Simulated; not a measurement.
# Band structure of H-GeGe-H chair monolayer

H-GeGe-H chair monolayer, with a = 4.042 Å in the plane. The bands below were computed with PBE (a plane-wave cutoff of 420 eV and 12 × 12 × 1 k-points). Zero is the top of the valence band.

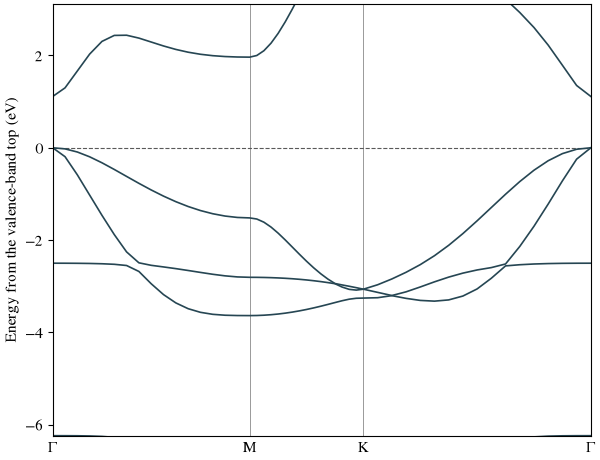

Both band edges lie at Γ on this path. The smallest gap on the path, 1.11 eV, is a vertical one to within 0.01 eV. The top valence bands (3 of them) reach down to −3.6 eV. Gaps from PBE tend to fall short of measured ones, often by a third or more. Spin–orbit coupling isn't included.

```
point  highest filled (eV)  lowest empty (eV)  difference (eV)
    Γ                 0.00               1.11             1.11
    M                −1.52               1.96             3.48
    K                −3.06               4.32             7.39
```

Some of these levels lie outside the frame of the plot.

Measured cost: 37 s on 2 threads of AMD EPYC 7B13 (Zen 3), shared host (SCF, bands and DOS, PBE-D3(BJ), GeH, 4 atoms, k-mesh 12×12×1, cutoff 420 eV).
